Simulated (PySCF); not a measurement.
## Bk⁷⁹⁺: atomic calculation

Bk⁷⁹⁺, configuration 1s2 2s2 2p6 3s2 3p6, multiplicity 1. Computed at this level: unrestricted LDA, even-tempered 16s13p4d4f, spin-free X2C-1e, Gaussian nucleus (PySCF).

### Results in brief

| quantity | value |
| --- | --- |
| outcome | converged |
| total energy | −24131.7045 hartree |
| SCF iterations | 4 |
| hardware | 1 CPU thread, shared host |

### The input
```python
from pyscf import gto, scf, dft, mp, cc
mol = gto.M(atom="Bk 0 0 0", charge=79, spin=0, symmetry="D2h",
            basis=gto.etbs([(0, 16, 29, 2.5), (1, 13, 37, 2.5), (2, 4, 150, 2.7), (3, 4, 220, 2.7)]),
            nucmod="G")
mf = dft.UKS(mol, xc="LDA,VWN").sfx2c1e()
mf.irrep_nelec = {'Ag': (3, 3), 'B1u': (2, 2), 'B2u': (2, 2), 'B3u': (2, 2)}
mf.kernel()
```

The script is an equivalent of what the driver set up; the driver started from orbitals of its own, so the log can be shorter than this script's would be, and it computed the properties (radii, ⟨L²⟩, response) afterwards. It held the occupations shell by shell, which the script's counts by irreducible representation don't always enforce.

### The program's output (extracts)
```
damping factor = 0
level_shift factor = 0
DIIS = <class 'pyscf.scf.diis.CDIIS'>
diis_start_cycle = 1
diis_space = 10
diis_damp = 0
SCF conv_tol = 1e-09
SCF conv_tol_grad = None
number electrons alpha = 9  beta = 9
XC functionals = LDA,VWN
    P. A. M. Dirac.,  Math. Proc. Cambridge Philos. Soc. 26, 376 (1930)
    F. Bloch.,  Z. Phys. 57, 545 (1929)
    S. H. Vosko, L. Wilk, and M. Nusair.,  Can. J. Phys. 58, 1200 (1980)
cycle= 1 E= -24131.7044532532  delta_E= -0.0319  |g|= 0.104  |ddm|= 0.0201
cycle= 2 E= -24131.704458476  delta_E= -5.22e-06  |g|= 0.00451  |ddm|= 0.00031
cycle= 3 E= -24131.7044584951  delta_E= -1.91e-08  |g|= 8.76e-05  |ddm|= 2.19e-05
cycle= 4 E= -24131.7044584951  delta_E= -1.82e-11  |g|= 5.18e-07  |ddm|= 6.7e-07
converged SCF energy = -24131.7044584951  <S^2> = -2.8421709e-14  2S+1 = 1
```

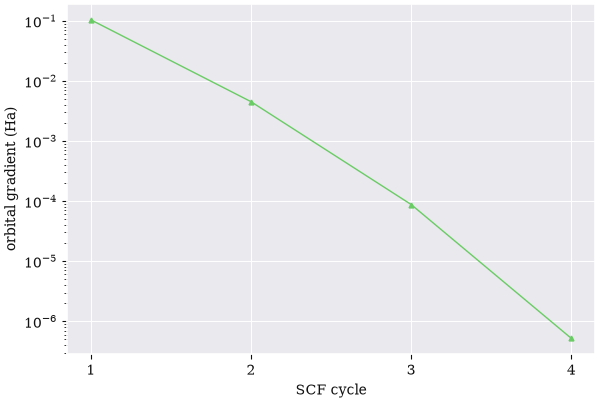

Fig. 1: Convergence: orbital gradient against the SCF cycle. The residual falls at every step. It goes from 0.10 to 5.2×10⁻⁷ in 4 steps.

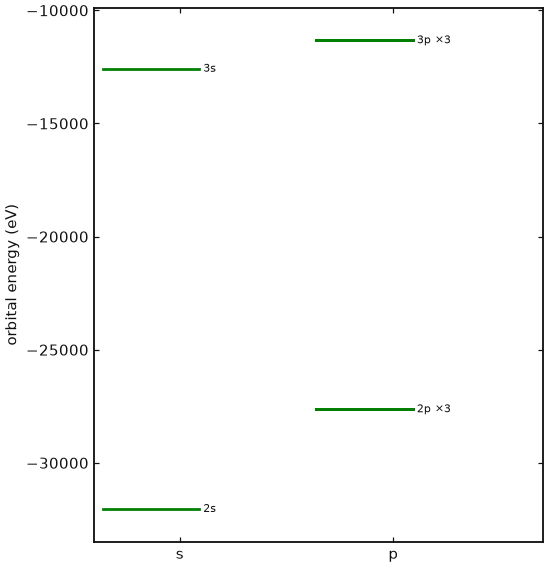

Fig. 2: Orbital energies of the mean field, from the top down to −32.04 keV, by angular momentum; ×n counts the orbitals under one label. The highest filled orbital is 3p at −11.33 keV, the lowest empty one d at −9739 eV.
